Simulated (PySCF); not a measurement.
# C4H8ClFGe: what the fields show

```xyz
15

F     0.3740   -0.7065   -1.8088
C     0.8994   -0.7271   -0.5213
C    -0.1827   -1.2350    0.4215
C    -1.3942   -0.3028    0.3260
Ge   -0.6201    1.4833   -0.0655
C     1.2150    0.7234   -0.2124
Cl    2.0356    0.8454    1.3515
H     1.7800   -1.3783   -0.5472
H    -0.4515   -2.2592    0.1598
H     0.2313   -1.2317    1.4301
H    -1.9883   -0.3386    1.2368
H    -2.0355   -0.6100   -0.4998
H    -0.6763    2.5071    1.0298
H    -1.0738    2.1023   -1.3571
H     1.8828    1.1359   -0.9653
```

Geometry: GFN2-xTB.

Level of theory: PySCF, PBE0/def2-SVPD, SCF density, gas phase.

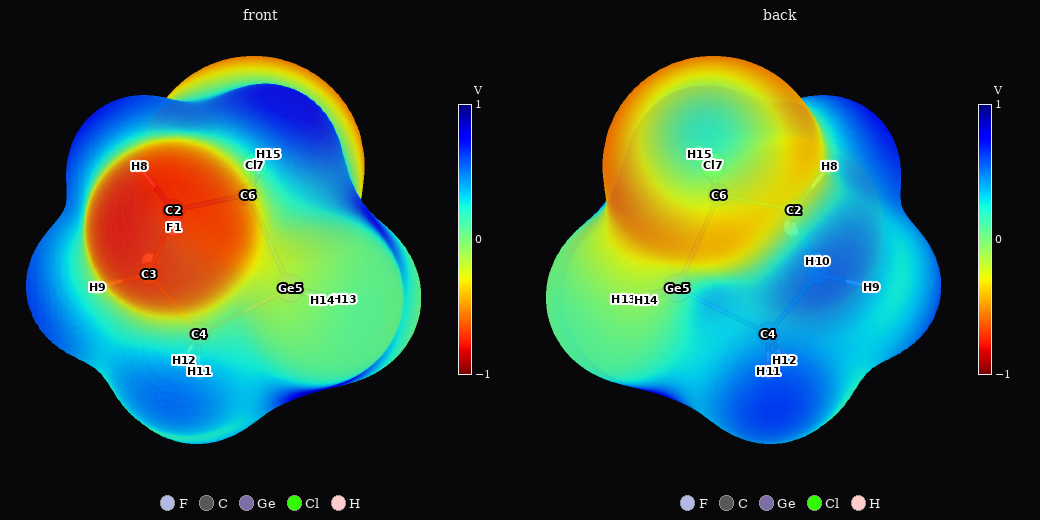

Figure 1. The molecular electrostatic potential painted on the density surface at 0.001 e/bohr³, seen from the front and from behind; red is negative and blue positive.

> Which sites attract a positive test charge, and which a negative one?

A positive charge is drawn to the negative regions and a negative charge to the positive ones. The most negative region (about −0.8 V) lies over F1, the most positive (about +0.9 V) over Ge5. Cl7 shows a σ-hole: about +0.2 V at the tip opposite its bond, against about −0.3 V on its flanks.

> How polar is the molecule by this calculation?

Its dipole moment is 1.01 D.

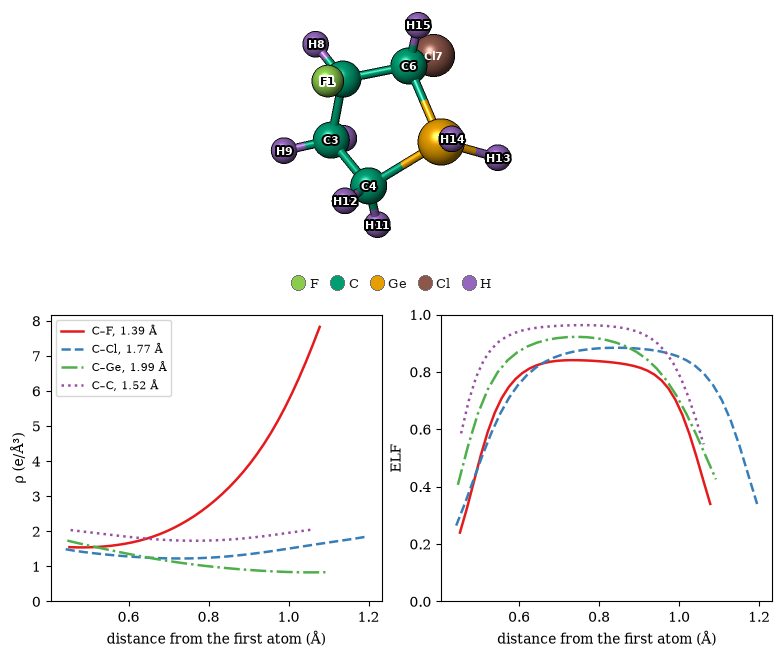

Figure 2. Electron density and ELF along straight lines between neighbouring atoms. The curves leave out the atomic cores. The structure is drawn too.

> What can be read from the curves?

C–F (1.39 Å): ρ is about 2 e/Å³ halfway, with its minimum of 1.5 e/Å³ about 0.5 Å from C; the ELF peaks at about 0.85 between the atoms; a polar covalent bond.
C–Cl (1.77 Å): ρ at the midpoint is about 1.3 e/Å³; the ELF peaks at about 0.90 between the atoms: a shared electron pair.
C–Ge (1.99 Å): ρ is about 0.84 e/Å³ halfway; the ELF peaks at about 0.90 in the valence shell of C, 0.7 Å from its nucleus, and is about 0.70 at the midpoint.
C–C (1.52 Å): ρ at the midpoint is about 1.7 e/Å³; the ELF peaks at about 0.95 between the atoms: a shared electron pair.

The TDDFT PBE0/def2-SVPD run behind this (15 atoms in its input) needed 2.5 min of wall time on one thread of Intel Xeon at 2.5 GHz, with a peak memory of 1 GiB. The host was shared with other jobs, which can slow a run.
